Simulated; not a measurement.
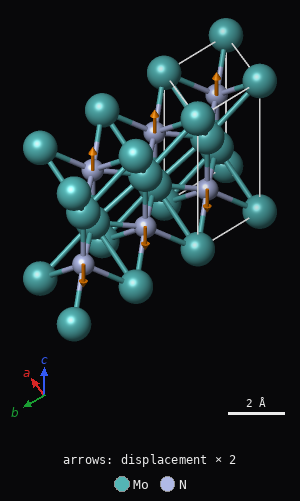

This is a relaxation of a crystal of Mo3N2 (built on the A-type sesquioxide_164 type) (coarse preliminary run). The starting structure is drawn; orange arrows show the displacements (the part carried along by the change of the cell is left out), magnified 2 times.

A ball-and-stick model of the cell of the calculation, repeated 1 × 3 × 1 with one cell outlined, seen from a free direction.

Case: A-type sesquioxide type (P-3m1, No. 164).

The calculation used an electronic-structure code, DFT PBE, scalar-relativistic, plane waves, PAW.

Input
```yaml
crystal:
  lattice:
    - [3.4841570488, 0.0, 0.0]
    - [-1.7420785244, 3.0173685151, 0.0]
    - [0.0, 0.0, 5.4207824135]
  atoms:
    - { symbol: Mo, position: [0.0, 0.0, 0.0] }
    - { symbol: Mo, position: [0.3333333333, 0.6666666667, 0.645] }
    - { symbol: Mo, position: [0.6666666667, 0.3333333333, 0.355] }
    - { symbol: "N", position: [0.3333333333, 0.6666666667, 0.245] }
    - { symbol: "N", position: [0.6666666667, 0.3333333333, 0.755] }
basis:
  ecutwfc: 420
kpoints:
  mp_grid: { grid: [6, 6, 4] }
hamiltonian:
  xc: pbe
scf:
  occupations: { method: gaussian, width: 0.1 }
  lower_state_search: "off"
output:
  forces: true
  stress: true
  eigenvalues: true
relax:
  adjacent_minimum: "off"
  f_tol: 0.04
  max_steps: 70
  cell: { stress_tol: 0.4 }
```

Question: Atoms of which element are displaced furthest, and by how much?

Answer: Nitrogen: up to 0.48 Å, against 0.00 Å for molybdenum.

Question: Describe the change and its energy.

Answer: The energy falls by 581 meV per atom in 19 accepted moves (25 points after the start). The largest force component goes from 2.3 to 0.0072 eV/Å. Pressure: 11.21 GPa at the start and 0.01 GPa at the end. The line search rejected the trial steps at points 8, 19, 23 of the run, counted from 0. At 3 points the geometry stayed and the basis and grid were re-selected for the new cell (energy shift of 52.5 meV per atom at most each time). The largest moves relative to the cell, 0.48 Å, are those of N4 and N5. N4 goes along −c. Mo stays in place. The drawn cell changes as follows: a = b 3.484 → 2.857 Å (−18.0 %), c 5.421 → 7.979 Å (+47.2 %); the volume changes by −1.0 %. Among the contacts that change: Mo2–N4 2.168 → 3.676 Å, Mo1–Mo1 3.484 → 2.857 Å, Mo1–Mo2 2.784 → 3.277 Å, Mo2–Mo3 2.553 → 2.844 Å. Near contacts open: Mo2–N4 (2.17 → 3.68 Å), Mo3–N5 (2.17 → 3.68 Å). Among the angles between lasting bonds that change: Mo2–N5–Mo2 112.3° → 83.9°, N5–Mo2–N5 112.3° → 83.9°, Mo1–N5–Mo2 75.9° → 97.8°. The space group stays P-3m1 (No. 164).

The PBE cell relaxation behind this (5 atoms in its input) took 59 s (wall time) on one thread (processor not recorded). The program was a development build.
